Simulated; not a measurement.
# HfN (rocksalt): how the settings move a single-point run

Aim: see which settings change the result for HfN (rocksalt), by how much, and at what cost.

Method: reference: DFT PBE, scalar-relativistic, plane waves, PAW.

## (1) Starting point

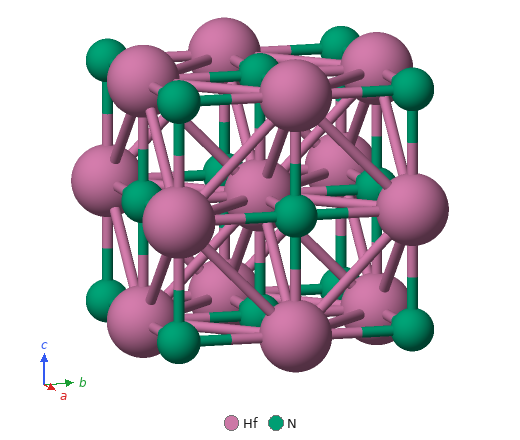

Start, viewed slightly off an axis; hafnium pink, nitrogen teal. Atoms on the faces are drawn again on the opposite ones. The cell drawn here is the conventional one.

Coordinates:

```
Hf N
1.0
     0.00000    2.25900    2.25900
     2.25900    0.00000    2.25900
     2.25900    2.25900    0.00000
Hf N
1 1
Direct
  0.50000 0.50000 0.50000
  0.00000 0.00000 0.00000
```

## (2) Reference

input.yaml reads:

```yaml
crystal:
  lattice:
    - [0.0, 2.2590026142, 2.2590026142]
    - [2.2590026142, 0.0, 2.2590026142]
    - [2.2590026142, 2.2590026142, 0.0]
  atoms:
    - { symbol: Hf, position: [0.5, 0.5, 0.5] }
    - { symbol: "N", position: [0.0, 0.0, 0.0] }
basis:
  ecutwfc: 420
  ecutrho_ratio: 4
kpoints:
  mp_grid: { grid: [10, 10, 10] }
hamiltonian:
  xc: pbe
scf:
  occupations: { method: gaussian, width: 0.05 }
output:
  forces: true
  stress: true
  eigenvalues: true
```

Launch:

```
> dft run input.yaml --threads 4 --pin off --max-ram 8192MiB --backend cpu --events-out ev --progress --plain --runs-dir out
```

Excerpt of the output:

```text
[...]
Basis set: ecut = 420 eV, 459 PW (Γ), exchange–correlation on 48×48×48 points (8 copies of the dense FFT grid, shifted against one another)
[...]
k-points: 47 of 1000
[...]
SCF iter   1: F=—  HF=-16108.675767 eV  |F-HF|=—  |Δ(HF+E_count)|=         —  Δρ=5.08e-3  dr2=7.25e-3  ethr=1.77e-3  ⟨swp⟩=5.0  Hψ=3909  notcnv=0
preconditioner: auto → none  [insulator: Δε(μ)=0.058 eV  Ē_g=19.028 eV  σ=0.050 eV  W_gap=0.56  n_scr=14 (ndim 8)  ℏωp=41.6 eV  f_vac=0.000  D(μ)=0.90/eV (n_scr^D=8)  ε∞_Penn≈5.8]
SCF iter   2: F=—  HF=-16108.673919 eV  |F-HF|=—  |Δ(HF+E_count)|=   1.85e-3  Δρ=1.49e-3  dr2=5.95e-4  ethr=2.34e-5  ⟨swp⟩=1.8  Hψ=1441  notcnv=0
[...]
SCF iter   5: F=—  HF=-16108.673753 eV  |F-HF|=—  |Δ(HF+E_count)|=   1.98e-6  Δρ=1.40e-5  dr2=1.84e-8  ethr=6.27e-9  ⟨swp⟩=2.4  Hψ=1695  notcnv=0
SCF iter   6: F=-16108.673753 eV  HF=-16108.673753 eV  |F-HF|=7.48e-10  |Δ(HF+E_count)|=   3.86e-8  Δρ=3.40e-6  dr2=1.73e-9  ethr=5.93e-11  ⟨swp⟩=6.2  Hψ=3949  notcnv=0
[...]
SCF converged after 6 iterations
Free energy (F): -16108.673753 eV
[...]
E sigma→0 (E₀):  -16108.673211 eV
[...]
Fermi energy:    23.934187 eV
[...]
  P = ⅓ Tr σ = 5.4365 GPa (54.365 kbar)
[...]
```

It took 0.6 s on 4 threads of Arm Neoverse V1, shared host; peak memory 0.3 GiB.

## (3) Variant: hubbard.sites [{species: Hf, l: d, u_eff: 2.0}], hubbard.double_counting fll, mixing.algorithm broyden, mixing.beta 0.9, mixing.ndim 8

input.yaml, as its differences from that of step 2:

```diff
@@ -15,4 +15,6 @@
   xc: pbe
+  hubbard: { sites: [{ species: Hf, l: d, u_eff: 2.0 }], double_counting: fll }
 scf:
   occupations: { method: gaussian, width: 0.05 }
+  mixing: { algorithm: broyden, beta: 0.9, ndim: 8 }
 output:
@@ -20,2 +22,5 @@
   stress: true
-  eigenvalues: true
+  write_density: true
+  write_potential: true
+  elf: true
+  volumetric_format: npy
```

Launch:

```
> dft run input.yaml --threads 4 --pin off --max-ram 8192MiB --backend cpu --events-out ev --progress --plain --runs-dir out
```

What it wrote, cut to the lines that bear on the results:

```text
Warning: RAYON_NUM_THREADS=4 ignored (pool sized by the plan → 4); use --threads N
Hf: projections on atomic orbitals take those of the free atom [Kr 4d10] 4f14 5s2 5p6 5d2 6s2, of charge +0.00 (hamiltonian.pseudopotentials.projection_atoms); the dataset's partial waves leave at most 4.9e-5 of an orbital's norm unspanned inside its sphere
N: projections on atomic orbitals take those of the free atom [He] 2s2 2p3, of charge +0.00 (hamiltonian.pseudopotentials.projection_atoms); the dataset's partial waves leave at most 9.3e-9 of an orbital's norm unspanned inside its sphere
[...]
Pseudopotentials: kind: paw
Pseudopotential: Hf, paw, valence charge 26, recommended cutoff 420 eV (normal), Hf.paw
Pseudopotential: N, paw, valence charge 5, recommended cutoff 420 eV (normal), N.paw
Functional definition: PBE
[...]
Crystal: 2 atoms, lattice volume = 23.056 Å³
Basis set: ecut = 420 eV, 459 PW (Γ), exchange–correlation on 48×48×48 points (8 copies of the dense FFT grid, shifted against one another)
Bands: 20, of which v1, the nominal top of the filled ones, is band 16 counted from 1 (15 counted from 0)
Symmetry: 48 space group operations
Space group: Fm-3m (ITA 225), of the structure as read, at distance tolerance 2.8e-5 Å
k-points: 47 of 1000
[...]
SCF iter   1: F=—  HF=-16106.652521 eV  |F-HF|=—  |Δ(HF+E_count)|=         —  Δρ=5.63e-2  dr2=6.15e-1  ethr=1.99e-3  ⟨swp⟩=1.0  Hψ=5106  notcnv=0
[...]
SCF iter   7: F=-16106.622654 eV  HF=-16106.622654 eV  |F-HF|=1.16e-8  |Δ(HF+E_count)|=   2.45e-7  Δρ=5.02e-6  dr2=4.14e-9  ethr=3.23e-10  ⟨swp⟩=11.5  Hψ=7592  notcnv=0
[...]
SCF converged after 7 iterations
Stability not checked: this state was not tested for a lower state beside it, because the mixer in use, unlike msr1, does not test its closes by its own steps (another_mixer; see scf.mixing.algorithm and scf.lower_state_search)
Free energy (F): -16106.622654 eV
[...]
E sigma→0 (E₀):  -16106.622048 eV
Entropy (-TS):   -0.001212 eV (-0.606 meV/atom)
Fermi energy:    24.250690 eV
[...]
--- Forces (eV/Å), atoms counted from 1 ---
  atom   1  Hf     0.00000000    -0.00000000     0.00000000
  atom   2  N     -0.00000000     0.00000000    -0.00000000
[...]
--- Stress (GPa, compression-positive) ---
        8.223782       0.000000       0.000000
        0.000000       8.223782      -0.000000
        0.000000      -0.000000       8.223782
  P = ⅓ Tr σ = 8.2238 GPa (82.238 kbar)
--- Band table (eV; the first three rows and the last of 47) ---
  k-point 0: bands = ["-38.9458", "-7.3407", "-7.3407", "-7.3407", "6.4773", "11.1220", "11.1220", "11.1220", "11.1523", "11.2514", "11.2514", "11.2514", "21.0936", "21.0936", "21.0936", "23.8964", "23.8964", "23.8964", "25.7084", "26.2630"]
[...]
Occupation matrices written to <dir>
```

Run time: 1.2 s. Hardware: 4 threads of Arm Neoverse V1, shared host; peak memory 0.31 GiB.

Changing the Hubbard U, double counting of the Hubbard term and mixing moves the energy by +1.03 eV/atom, and the pressure goes from 5.4 to 8.2 GPa. Mixing only sets the path, so the shift comes from the other change. The U term adds an energy of its own, so the shift says nothing about which run is better.

## (4) Changed: xc_grid 4, chi_scale 0.1

input.yaml, as its differences from that of step 2:

```diff
@@ -11,2 +11,3 @@
   ecutrho_ratio: 4
+  xc_grid: 4
 kpoints:
@@ -17,2 +18,3 @@
   occupations: { method: gaussian, width: 0.05 }
+  initial_density: { chi_scale: 0.1 }
 output:
@@ -20,2 +22 @@
   stress: true
-  eigenvalues: true
```

Launch:

```
> dft run input.yaml --threads 4 --pin off --max-ram 8192MiB --backend cpu --events-out ev --progress --plain --runs-dir out
```

What it wrote, cut to the lines that bear on the results:

```text
Warning: RAYON_NUM_THREADS=4 ignored (pool sized by the plan → 4); use --threads N
[...]
[... 4 set-up lines as earlier in the session ...]
[...]
Crystal: 2 atoms, lattice volume = 23.056 Å³
Basis set: ecut = 420 eV, 459 PW (Γ), exchange–correlation on 96×96×96 points (64 copies of the dense FFT grid, shifted against one another)
Bands: 20, of which v1, the nominal top of the filled ones, is band 16 counted from 1 (15 counted from 0)
[... 2 set-up lines as earlier in the session ...]
k-points: 47 of 1000
[...]
SCF iter   1: F=—  HF=-16108.705274 eV  |F-HF|=—  |Δ(HF+E_count)|=         —  Δρ=4.91e-2  dr2=3.31e-1  ethr=3.10e-3  ⟨swp⟩=4.9  Hψ=3791  notcnv=0
[...]
SCF iter   8: F=-16108.673760 eV  HF=-16108.673760 eV  |F-HF|=1.73e-9  |Δ(HF+E_count)|=   5.82e-8  Δρ=1.75e-6  dr2=2.73e-10  ethr=1.24e-10  ⟨swp⟩=4.6  Hψ=3370  notcnv=0
[...]
SCF converged after 8 iterations
Free energy (F): -16108.673760 eV
[...]
E sigma→0 (E₀):  -16108.673218 eV
Entropy (-TS):   -0.001084 eV (-0.542 meV/atom)
Fermi energy:    23.934186 eV
[...]
--- Forces (eV/Å), atoms counted from 1 ---
  atom   1  Hf     0.00000000    -0.00000000     0.00000000
  atom   2  N     -0.00000000     0.00000000     0.00000000
[...]
--- Stress (GPa, compression-positive) ---
        5.436779       0.000000      -0.000000
        0.000000       5.436779      -0.000000
       -0.000000      -0.000000       5.436779
  P = ⅓ Tr σ = 5.4368 GPa (54.368 kbar)
```

It took 0.7 s on 4 threads of Arm Neoverse V1, shared host; peak memory 0.32 GiB.

Changing the numerical grids and start leaves the energy as it was (0.0 meV/atom).

## (5) Variant: xc lda, dr2_threshold 1.0e-11

input.yaml, as its differences from that of step 2:

```diff
@@ -14,5 +14,6 @@
 hamiltonian:
-  xc: pbe
+  xc: lda
 scf:
   occupations: { method: gaussian, width: 0.05 }
+  convergence: { dr2_threshold: 1.0e-11 }
 output:
@@ -20,2 +21,5 @@
   stress: true
-  eigenvalues: true
+  write_density: true
+  write_potential: true
+  elf: true
+  volumetric_format: npy
```

Launch:

```
> dft run input.yaml --threads 4 --pin off --max-ram 8192MiB --backend cpu --events-out ev --progress --plain --runs-dir out
```

What it wrote, cut to the lines that bear on the results:

```text
Warning: RAYON_NUM_THREADS=4 ignored (pool sized by the plan → 4); use --threads N
[...]
[... 3 set-up lines as earlier in the session ...]
Functional definition: SPW92
[...]
Crystal: 2 atoms, lattice volume = 23.056 Å³
Basis set: ecut = 420 eV, 459 PW (Γ)
Bands: 20, of which v1, the nominal top of the filled ones, is band 16 counted from 1 (15 counted from 0)
[... 2 set-up lines as earlier in the session ...]
k-points: 47 of 1000
[...]
SCF iter   1: F=—  HF=-15854.620572 eV  |F-HF|=—  |Δ(HF+E_count)|=         —  Δρ=7.48e-3  dr2=1.10e-2  ethr=1.77e-3  ⟨swp⟩=5.0  Hψ=3908  notcnv=0
[...]
SCF iter  10: F=-15854.617591 eV  HF=-15854.617591 eV  |F-HF|=3.64e-12  |Δ(HF+E_count)|=  3.64e-12  Δρ=5.13e-8  dr2=6.36e-13  ethr=1.00e-12  ⟨swp⟩=5.1  Hψ=3844  notcnv=0
[...]
SCF converged after 10 iterations
Free energy (F): -15854.617591 eV
[...]
E sigma→0 (E₀):  -15854.616954 eV
Entropy (-TS):   -0.001274 eV (-0.637 meV/atom)
Fermi energy:    23.506115 eV
[...]
--- Forces (eV/Å), atoms counted from 1 ---
  atom   1  Hf     0.00000000    -0.00000000     0.00000000
  atom   2  N     -0.00000000     0.00000000     0.00000000
[...]
--- Stress (GPa, compression-positive) ---
       -9.365397       0.000000       0.000000
        0.000000      -9.365397       0.000000
        0.000000       0.000000      -9.365397
  P = ⅓ Tr σ = -9.3654 GPa (-93.654 kbar)
--- Band table (eV; the first three rows and the last of 47) ---
  k-point 0: bands = ["-39.1877", "-7.5926", "-7.5926", "-7.5926", "6.1939", "10.8182", "10.8182", "10.8182", "10.8522", "10.9513", "10.9513", "10.9513", "20.5944", "20.5944", "20.5944", "23.0702", "23.0702", "23.0702", "25.3706", "25.3706"]
[...]
```

Wall time 0.9 s (4 threads of Arm Neoverse V1, shared host); peak memory 0.3 GiB.

A change of functional puts the total energy on another scale; the pressure goes from 5.4 to -9.4 GPa. At this fixed cell a lower pressure means that this functional prefers a smaller volume than the reference.

## (6) All runs together

| run | ending | energy change | pressure (GPa) | gap (eV) | force (eV/Å) | cycles | time |
| --- | --- | --- | --- | --- | --- | --- | --- |
| reference | converged | 0 | 5.4 | 0.00 | 0.00 | 6 | 0.6 s |
| 1: hubbard.sites [{species: Hf, l: d, u_eff: 2.0}], hubbard.double_counting fll, mixing.algorithm broyden, mixing.beta 0.9, mixing.ndim 8 | converged | +1.03 eV/atom (Hubbard term changed: no physical gain or loss) | 8.2 | 0.00 | 0.00 | 7 | 1.2 s |
| 2: xc_grid 4, chi_scale 0.1 | converged | 0.0 meV/atom | 5.4 | 0.00 | 0.00 | 8 | 0.7 s |
| 3: xc lda, dr2_threshold 1.0e-11 | converged | not comparable | -9.4 | 0.00 | 0.00 | 10 | 0.9 s |

Times don't compare one to one where runs were asked for different outputs or read a saved state (see the inputs); cycles may leave out searches for a lower state.

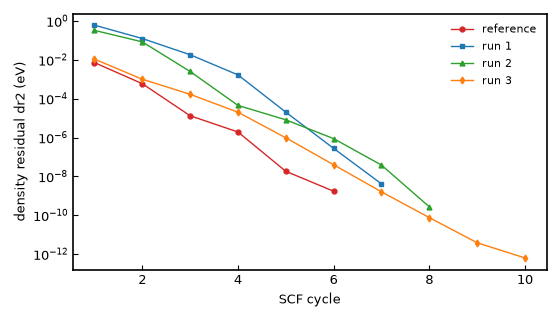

Residual by cycle in the longest SCF loop of each run; runs are numbered as in the table.

What this shows: «xc_grid 4, chi_scale 0.1» leaves the energy as it was. A changed U is a change of model: its shifts are not errors of convergence.
